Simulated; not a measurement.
**Run report: CHFGaN (charge +1), single-point calculation**

System: CHFGaN, charge +1, multiplicity 2.
Method: r2SCAN/def2-TZVP, UKS.

The geometry was optimised with PBE0/def2-SVP.

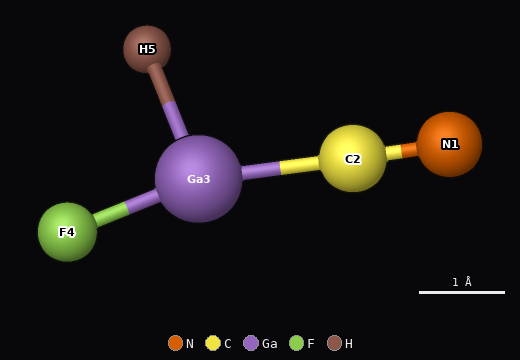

The structure as given in the input (ball-and-stick view, seen at a tilt; atoms are numbered from 1 in the order of the input). Sticks mark near contacts.

Input file:
```yaml
crystal:
  periodic: [false, false, false]
  atoms:
    - {symbol: "N", position_ang: [1.482487, -1.449851, 1.367135]}
    - {symbol: C, position_ang: [0.707639, -0.892227, 0.703551]}
    - {symbol: Ga, position_ang: [-0.511191, 0.022961, -0.352378]}
    - {symbol: F, position_ang: [-1.846352, 0.403281, -1.319567]}
    - {symbol: H, position_ang: [0.217217, 1.842136, -0.440142]}
basis:
  gaussian: {orbitals: def2-TZVP}
total_charge: 1
magnetization: {spin_polarized: true, initial_magnetization: 1}
hamiltonian: {xc: r2scan}
```

Run on 1 thread of Arm Neoverse V1, 24 GiB of memory available, shared host.

Launched with:
```bash
dft run run.yaml --threads 1 --pin off --max-ram 3480MiB --events-out events.jsonl --progress --plain --runs-dir runs
```

What the program printed:
```
Functional definition: r2SCAN
  name "r2SCAN"
  parameter k0 = 0.174
  parameter k1 = 0.065
  parameter a1 = 4.9479
  exchange = r2scan_x(k0 = k0, k1 = k1, a1 = a1)
  correlation = r2scan_c
903 factors; their error is unknown
mean field evaluation 1: about -57605.4271 eV, gradient 7.5e1 eV
mean field evaluation 2: about -57391.0357 eV, gradient 2.1e2 eV
mean field evaluation 4: about -57614.0384 eV, gradient 5.2e1 eV
mean field evaluation 8: about -57626.0822 eV, gradient 6.3e-1 eV
mean field evaluation 16: about -57626.0694 eV, gradient 1.3e-3 eV
mean field -57626.06941423 eV, -2117.7189906202 hartree, gradient 8.2e-5 eV, S^2 0.757331; 0 other end points of the search recorded, 0 dependent functions left out
reference -57626.06942713 eV, -2117.7189910943 hartree; 27, 26 occupied and 120, 121 virtual orbitals, 903 factors
Total energy: -57626.06942713 eV, -2117.7189910943 hartree
```

Results in brief:

```tsv
quantity	value
outcome	converged
total energy	−2117.718991 hartree
basis functions	147
⟨S²⟩	0.757
SCF solution under orbital rotations	stable
wall time	15 s
peak memory	0.22 GiB
```
